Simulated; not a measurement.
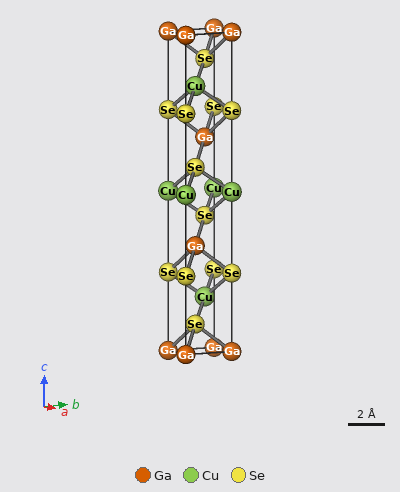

Fig. 1: The starting structure (ball-and-stick view of the cell 3 times as large as that of the calculation, set on its symmetry axes, seen at an oblique angle).

**Geometry relaxation of GaCuSe2 (part 1 of 2)**

The run: geometry relaxation of GaCuSe2 (R-3m, 4 atoms in the cell). Method and program: DFT, r2SCAN+rVV10, plane waves, PAW, no spin polarisation.

The structure was built on a prototype by a generator; it need not be a known phase. The geometry comes from this level: PBEsol.

Output
```
basis.fft_grid_basis auto: the FFT boxes are laid along the combinations [[1, 0, -1], [0, 1, -1], [0, 0, 1]] of the cell's own vectors, 3.692, 3.692 and 6.367 Å long. The dense box has 32×32×54 points. Along the cell's own vectors, as sized, it would have 54×54×54, 2.85 times as many. Of the 12 symmetry operations that the crystal satisfies within crystal.symmetry.tolerance (time reversal apart; of a slab, those that keep its plane) the dense box along the cell's own vectors carries 12, and the one as laid loses 8 of those. basis.fft_grid_basis: typed keeps the cell's own vectors: state it where this run's energies or levels are differenced outside the engine with another run's, or held beside a run that keeps those vectors.
Engine: dft, aarch64-unknown-linux-gnu
Pseudopotentials: kind: paw
Pseudopotential: Ga, paw, valence charge 13, recommended cutoff 500 eV (meta_gga), Ga.paw
Pseudopotential: Cu, paw, valence charge 19, recommended cutoff 500 eV (meta_gga), Cu.paw
Pseudopotential: Se, paw, valence charge 16, recommended cutoff 500 eV (meta_gga), Se.paw
Functional definition: r2SCAN+rVV10
  parameter k0 = 0.174
  parameter k1 = 0.065
  parameter a1 = 4.9479
  exchange = r2scan_x(k0 = k0, k1 = k1, a1 = a1)
  correlation = r2scan_c + rvv10(11.95, 0.0093)
Crystal: 4 atoms, lattice volume = 70.830 Å³
Basis set: ecut = 500 eV, 1779 PW (Γ), FFT grids on a1−a3, a2−a3, a3, exchange–correlation on 128×128×216 points (64 copies of the dense FFT grid, shifted against one another)
Bands: 39, of which v1, the nominal top of the filled ones, is band 32 counted from 1 (31 counted from 0)
Symmetry: 12 space group operations
Space group: R-3m (ITA 166), of the structure as read, at distance tolerance 4.1e-5 Å
k-points: 65 of 512
Non-local potential: Ga, projectors of the file, l = 0: 2, l = 1: 2, l = 2: 3, l = 3: 1
Non-local potential: Cu, projectors of the file, l = 0: 3, l = 1: 2, l = 2: 3, l = 3: 1
Non-local potential: Se, projectors of the file, l = 0: 2, l = 1: 2, l = 2: 3, l = 3: 1
PAW form: soft (Blöchl's): semilocal exchange-correlation on the pseudo side does not see the compensation charge
rVV10 density: all electrons in the spheres
PAW frozen core: Ga, regenerated for the run's functional (the file was generated under x = pbe(κ = 0.804, μ = 0.2195149727645171), c = pbe(β = 0.06672455060314922))
PAW frozen core: Cu, regenerated for the run's functional (the file was generated under x = pbe(κ = 0.804, μ = 0.2195149727645171), c = pbe(β = 0.06672455060314922))
PAW frozen core: Se, regenerated for the run's functional (the file was generated under x = pbe(κ = 0.804, μ = 0.2195149727645171), c = pbe(β = 0.06672455060314922))
PAW one-centre angular grid: Ga, 590 points (default); XC on 160 Gauss nodes
PAW one-centre angular grid: Cu, 590 points (default); XC on 160 Gauss nodes
PAW one-centre angular grid: Se, 590 points (default); XC on 160 Gauss nodes
Initial density: superposition of atomic densities (neutral atoms: chi_scale 0, normalization atom), corrected by the library's trained network
Initial wavefunctions: pseudopotential atomic-orbital guess
Functional: x = r2scan, c = r2scan + rvv10(b = 11.95, C = 0.0093); τ floored in thin density (d = 2e-4 eV/Å³)
SCF iter   1: F=—  HF=-21374.242679 eV  |F-HF|=—  |Δ(HF+E_count)|=         —  Δρ=2.33e-2  dr2=2.55e-1  dr2_τ=5.28e-3  ethr=1.77e-3  ⟨swp⟩=5.1  Hψ=8641  notcnv=0  defer=13
preconditioner: auto → Kerker (q_TF=auto, 2.683 Å⁻¹)  [metal: Δε(μ)=0.015 eV  Ē_g=13.465 eV  σ=0.030 eV  W_gap=0.12  n_scr=28 (ndim 8)  ℏωp=26.5 eV  f_vac=0.004  D(μ)=2.23/eV (n_scr^D=16)]
SCF iter   2: F=—  HF=-21374.279408 eV  |F-HF|=—  |Δ(HF+E_count)|=   3.67e-2  Δρ=1.45e-2  dr2=8.53e-2  dr2_τ=1.64e-3  ethr=3.98e-4  ⟨swp⟩=2.0  Hψ=5463  notcnv=0  defer=130
SCF iter   3: F=—  HF=-21374.255818 eV  |F-HF|=—  |Δ(HF+E_count)|=   2.36e-2  Δρ=6.83e-3  dr2=3.02e-2  dr2_τ=1.79e-4  ethr=1.33e-4  ⟨swp⟩=2.0  Hψ=4810  notcnv=0  defer=130
SCF iter   4: F=—  HF=-21374.252675 eV  |F-HF|=—  |Δ(HF+E_count)|=   3.14e-3  Δρ=1.65e-3  dr2=2.54e-3  dr2_τ=3.06e-5  ethr=4.71e-5  ⟨swp⟩=2.0  Hψ=3365  notcnv=0  defer=130
SCF iter   5: F=—  HF=-21374.252625 eV  |F-HF|=—  |Δ(HF+E_count)|=   4.96e-5  Δρ=1.07e-3  dr2=6.86e-4  dr2_τ=6.56e-6  ethr=3.97e-6  ⟨swp⟩=2.0  Hψ=3634  notcnv=0  defer=130
SCF iter   6: F=—  HF=-21374.252821 eV  |F-HF|=—  |Δ(HF+E_count)|=   1.96e-4  Δρ=3.51e-4  dr2=1.09e-4  dr2_τ=1.91e-6  ethr=1.07e-6  ⟨swp⟩=2.0  Hψ=3195  notcnv=0  defer=130
SCF iter   7: F=—  HF=-21374.252780 eV  |F-HF|=—  |Δ(HF+E_count)|=   4.07e-5  Δρ=2.69e-4  dr2=6.08e-5  dr2_τ=1.95e-7  ethr=1.70e-7  ⟨swp⟩=2.0  Hψ=4222  notcnv=0  defer=130
SCF iter   8: F=—  HF=-21374.252773 eV  |F-HF|=—  |Δ(HF+E_count)|=   7.64e-6  Δρ=9.89e-5  dr2=7.68e-6  dr2_τ=6.43e-8  ethr=9.50e-8  ⟨swp⟩=2.0  Hψ=3010  notcnv=0  defer=130
SCF iter   9: F=—  HF=-21374.252773 eV  |F-HF|=—  |Δ(HF+E_count)|=   6.66e-9  Δρ=3.34e-5  dr2=2.10e-6  dr2_τ=1.56e-8  ethr=1.20e-8  ⟨swp⟩=2.2  Hψ=3341  notcnv=0  defer=130
SCF iter  10: F=-21374.252772 eV  HF=-21374.252772 eV  |F-HF|=4.76e-8  |Δ(HF+E_count)|=   2.56e-7  Δρ=7.44e-6  dr2=8.17e-8  dr2_τ=6.09e-10  ethr=1.56e-10  ⟨swp⟩=3.0  Hψ=9512  notcnv=0
SCF 1 converged in 10 iterations: F = -21374.252772 eV  dr2 = 8.17e-8
  greatest PAW one-centre occupation: 1.000 electrons in one spin orbital (limit 2), on the Cu atom at site 1 (counted from 0), in its partial waves of l = 0
relax step   1: F+E_penalty+E_count = -21374.25277245 eV  Δ(F+E_penalty+E_count) = +0.000e0 eV  max|allowed force component| = 4.084e-1 eV/Å  Δτ_max = 0.0000 Å  P = +1.104 GPa  Ω = 70.830 Å³  (10 SCF iters, dr2 threshold 1.00e-7 eV, accepted)
Crystal: 4 atoms, lattice volume = 71.424 Å³
Basis set: ecut = 500 eV, 1805 PW (Γ), FFT grids on a1−a3, a2−a3, a3, exchange–correlation on 128×128×216 points (64 copies of the dense FFT grid, shifted against one another)
rVV10 density: all electrons in the spheres
Initial density: handed on by an earlier stage of this run
Initial wavefunctions: those handed on with the density
iter 1 solved again at ethr=6.00e-5 eV; its pass at ethr=3.10e-3 eV (dr2=3.84e-2 eV) is discarded
SCF iter   1: F=—  HF=-21374.267863 eV  |F-HF|=—  |Δ(HF+E_count)|=         —  Δρ=7.60e-3  dr2=3.51e-2  dr2_τ=1.08e-2  ethr=6.00e-5  ⟨swp⟩=1.9  Hψ=9901  notcnv=0
preconditioner: auto → Kerker (q_TF=auto, 2.679 Å⁻¹)  [metal: Δε(μ)=0.031 eV  Ē_g=13.309 eV  σ=0.030 eV  W_gap=0.24  n_scr=28 (ndim 8)  ℏωp=26.4 eV  f_vac=0.006  D(μ)=2.17/eV (n_scr^D=16)]
SCF iter   2: F=—  HF=-21374.278718 eV  |F-HF|=—  |Δ(HF+E_count)|=   1.09e-2  Δρ=5.20e-3  dr2=1.08e-2  dr2_τ=1.48e-4  ethr=5.49e-5  ⟨swp⟩=2.0  Hψ=5005  notcnv=0
SCF iter   3: F=—  HF=-21374.275958 eV  |F-HF|=—  |Δ(HF+E_count)|=   2.76e-3  Δρ=2.40e-3  dr2=5.31e-3  dr2_τ=2.31e-5  ethr=1.68e-5  ⟨swp⟩=2.0  Hψ=5119  notcnv=0  defer=14
SCF iter   4: F=—  HF=-21374.275548 eV  |F-HF|=—  |Δ(HF+E_count)|=   4.09e-4  Δρ=6.19e-4  dr2=7.03e-4  dr2_τ=2.72e-6  ethr=8.29e-6  ⟨swp⟩=2.0  Hψ=3286  notcnv=0  defer=114
SCF iter   5: F=—  HF=-21374.275575 eV  |F-HF|=—  |Δ(HF+E_count)|=   2.69e-5  Δρ=3.11e-4  dr2=8.79e-5  dr2_τ=1.18e-6  ethr=1.10e-6  ⟨swp⟩=2.4  Hψ=3750  notcnv=0  defer=116
SCF iter   6: F=—  HF=-21374.275542 eV  |F-HF|=—  |Δ(HF+E_count)|=   3.31e-5  Δρ=9.70e-5  dr2=1.80e-5  dr2_τ=1.75e-7  ethr=1.37e-7  ⟨swp⟩=2.0  Hψ=3595  notcnv=0  defer=116
SCF iter   7: F=—  HF=-21374.275542 eV  |F-HF|=—  |Δ(HF+E_count)|=   2.41e-7  Δρ=1.10e-4  dr2=9.58e-6  dr2_τ=4.13e-8  ethr=2.81e-8  ⟨swp⟩=2.0  Hψ=3567  notcnv=0  defer=116
SCF iter   8: F=—  HF=-21374.275544 eV  |F-HF|=—  |Δ(HF+E_count)|=   1.71e-6  Δρ=3.97e-5  dr2=1.69e-6  dr2_τ=2.30e-8  ethr=1.50e-8  ⟨swp⟩=2.0  Hψ=3574  notcnv=0  defer=116
SCF iter   9: F=-21374.275543 eV  HF=-21374.275543 eV  |F-HF|=3.53e-8  |Δ(HF+E_count)|=   5.01e-7  Δρ=1.70e-5  dr2=1.44e-7  dr2_τ=1.06e-9  ethr=6.25e-10  ⟨swp⟩=2.8  Hψ=9197  notcnv=0
SCF 2 converged in 9 iterations: F = -21374.275543 eV  dr2 = 1.44e-7
relax step   2: F+E_penalty+E_count = -21374.27554319 eV  Δ(F+E_penalty+E_count) = -2.277e-2 eV  max|allowed force component| = 3.651e-2 eV/Å  Δτ_max = 0.0460 Å  P = +0.317 GPa  Ω = 71.424 Å³  energy of the carried Pulay correction = -1.642e-4 eV  (9 SCF iters, dr2 threshold 4.00e-7 eV, accepted)
Crystal: 4 atoms, lattice volume = 71.700 Å³
Basis set: ecut = 500 eV, 1853 PW (Γ), FFT grids on a1−a3, a2−a3, a3, exchange–correlation on 128×128×216 points (64 copies of the dense FFT grid, shifted against one another)
rVV10 density: all electrons in the spheres
iter 1 solved again at ethr=1.12e-6 eV; its pass at ethr=3.10e-3 eV (dr2=7.19e-4 eV) is discarded
SCF iter   1: F=—  HF=-21374.275527 eV  |F-HF|=—  |Δ(HF+E_count)|=         —  Δρ=1.06e-3  dr2=6.67e-4  dr2_τ=2.79e-4  ethr=1.12e-6  ⟨swp⟩=2.4  Hψ=10783  notcnv=0
preconditioner: auto → Kerker (q_TF=auto, 2.677 Å⁻¹)  [metal: Δε(μ)=0.032 eV  Ē_g=13.283 eV  σ=0.030 eV  W_gap=0.25  n_scr=28 (ndim 8)  ℏωp=26.3 eV  f_vac=0.006  D(μ)=2.27/eV (n_scr^D=16)]
SCF iter   2: F=—  HF=-21374.275998 eV  |F-HF|=—  |Δ(HF+E_count)|=   4.71e-4  Δρ=8.80e-4  dr2=3.06e-4  dr2_τ=2.97e-6  ethr=1.04e-6  ⟨swp⟩=2.0  Hψ=4635  notcnv=0
SCF iter   3: F=—  HF=-21374.275917 eV  |F-HF|=—  |Δ(HF+E_count)|=   8.07e-5  Δρ=2.12e-4  dr2=5.56e-5  dr2_τ=3.47e-7  ethr=4.78e-7  ⟨swp⟩=2.0  Hψ=4550  notcnv=0
SCF iter   4: F=—  HF=-21374.275899 eV  |F-HF|=—  |Δ(HF+E_count)|=   1.77e-5  Δρ=8.26e-5  dr2=1.35e-5  dr2_τ=1.36e-7  ethr=8.69e-8  ⟨swp⟩=1.2  Hψ=2565  notcnv=0
SCF iter   5: F=—  HF=-21374.275899 eV  |F-HF|=—  |Δ(HF+E_count)|=   3.52e-7  Δρ=4.61e-5  dr2=2.17e-6  dr2_τ=1.01e-8  ethr=2.11e-8  ⟨swp⟩=2.1  Hψ=3220  notcnv=0
SCF iter   6: F=—  HF=-21374.275899 eV  |F-HF|=—  |Δ(HF+E_count)|=   6.66e-8  Δρ=2.36e-5  dr2=4.82e-7  dr2_τ=3.61e-9  ethr=3.39e-9  ⟨swp⟩=2.0  Hψ=3628  notcnv=0
SCF iter   7: F=-21374.275899 eV  HF=-21374.275899 eV  |F-HF|=6.15e-8  |Δ(HF+E_count)|=   1.04e-7  Δρ=1.36e-5  dr2=1.44e-7  dr2_τ=6.13e-10  ethr=3.96e-10  ⟨swp⟩=4.0  Hψ=9027  notcnv=0
SCF 3 converged in 7 iterations: F = -21374.275899 eV  dr2 = 1.44e-7
relax step   3: F+E_penalty+E_count = -21374.27589887 eV  Δ(F+E_penalty+E_count) = -3.557e-4 eV  max|allowed force component| = 4.614e-3 eV/Å  Δτ_max = 0.0043 Å  P = -0.020 GPa  Ω = 71.700 Å³  energy of the carried Pulay correction = -2.399e-4 eV  (7 SCF iters, dr2 threshold 2.54e-7 eV, accepted)
rVV10 density: all electrons in the spheres
Initial wavefunctions: pseudopotential atomic-orbital guess (no wavefunctions were taken with the density)
iter 1 solved again at ethr=2.05e-8 eV; its pass at ethr=3.10e-3 eV (dr2=1.31e-5 eV) is discarded
SCF iter   1: F=—  HF=-21374.276164 eV  |F-HF|=—  |Δ(HF+E_count)|=         —  Δρ=3.76e-5  dr2=3.00e-7  dr2_τ=1.12e-7  ethr=2.05e-8  ⟨swp⟩=3.0  Hψ=16143  notcnv=0
preconditioner: auto → Kerker (q_TF=auto, 2.677 Å⁻¹)  [metal: Δε(μ)=0.024 eV  Ē_g=13.283 eV  σ=0.030 eV  W_gap=0.19  n_scr=28 (ndim 8)  ℏωp=26.3 eV  f_vac=0.006  D(μ)=2.32/eV (n_scr^D=22)]
SCF iter   2: F=—  HF=-21374.276155 eV  |F-HF|=—  |Δ(HF+E_count)|=   9.01e-6  Δρ=3.10e-5  dr2=3.96e-7  dr2_τ=6.05e-8  ethr=4.69e-10  ⟨swp⟩=2.0  Hψ=3354  notcnv=0
SCF iter   3: F=—  HF=-21374.276156 eV  |F-HF|=—  |Δ(HF+E_count)|=   7.02e-7  Δρ=2.71e-5  dr2=2.90e-7  dr2_τ=4.75e-9  ethr=4.69e-10  ⟨swp⟩=2.0  Hψ=4623  notcnv=0
SCF iter   4: F=—  HF=-21374.276156 eV  |F-HF|=—  |Δ(HF+E_count)|=   7.53e-8  Δρ=3.94e-6  dr2=2.62e-8  dr2_τ=4.20e-10  ethr=4.53e-10  ⟨swp⟩=2.0  Hψ=4564  notcnv=0
SCF iter   5: F=—  HF=-21374.276156 eV  |F-HF|=—  |Δ(HF+E_count)|=   6.28e-9  Δρ=2.50e-6  dr2=7.92e-9  dr2_τ=3.29e-11  ethr=4.10e-11  ⟨swp⟩=2.0  Hψ=3639  notcnv=0
SCF iter   6: F=—  HF=-21374.276156 eV  |F-HF|=—  |Δ(HF+E_count)|=  9.53e-10  Δρ=1.11e-6  dr2=2.52e-9  dr2_τ=5.62e-11  ethr=1.24e-11  ⟨swp⟩=2.0  Hψ=4558  notcnv=0
SCF iter   7: F=—  HF=-21374.276156 eV  |F-HF|=—  |Δ(HF+E_count)|=  2.55e-10  Δρ=1.12e-6  dr2=8.50e-10  dr2_τ=4.39e-12  ethr=3.94e-12  ⟨swp⟩=2.0  Hψ=3698  notcnv=0
SCF iter   8: F=—  HF=-21374.276156 eV  |F-HF|=—  |Δ(HF+E_count)|=  2.91e-11  Δρ=4.14e-7  dr2=1.05e-10  dr2_τ=8.64e-13  ethr=1.33e-12  ⟨swp⟩=2.9  Hψ=4335  notcnv=0
SCF iter   9: F=-21374.276156 eV  HF=-21374.276156 eV  |F-HF|=0.00e0  |Δ(HF+E_count)|=  1.82e-11  Δρ=7.36e-8  dr2=3.47e-12  dr2_τ=2.44e-13  ethr=1.00e-12  ⟨swp⟩=4.0  Hψ=8768  notcnv=0
SCF 4 converged in 9 iterations: F = -21374.276156 eV  dr2 = 3.47e-12
relax step   4: F+E_penalty+E_count = -21374.27615554 eV  Δ(F+E_penalty+E_count) = -2.567e-4 eV  max|allowed force component| = 4.550e-3 eV/Å  Δτ_max = 0.0000 Å  P = -0.016 GPa  Ω = 71.700 Å³  stress off target by 2.30e-2 GPa  SCF on the basis re-selected at this cell (its energy is not comparable with the rows above)  (9 SCF iters)
```

Timing: the r2SCAN+rVV10 relaxation behind this (4 atoms in its input) took 66 s of wall time on 2 threads of Arm Neoverse V1, with a peak memory of 0.77 GiB. Launch command: `dft run input.yaml --threads 2 --pin off --max-ram 2211MiB --backend cpu --events-out ev --progress --plain --runs-dir out`. The host was shared with other jobs. The program was a development build.
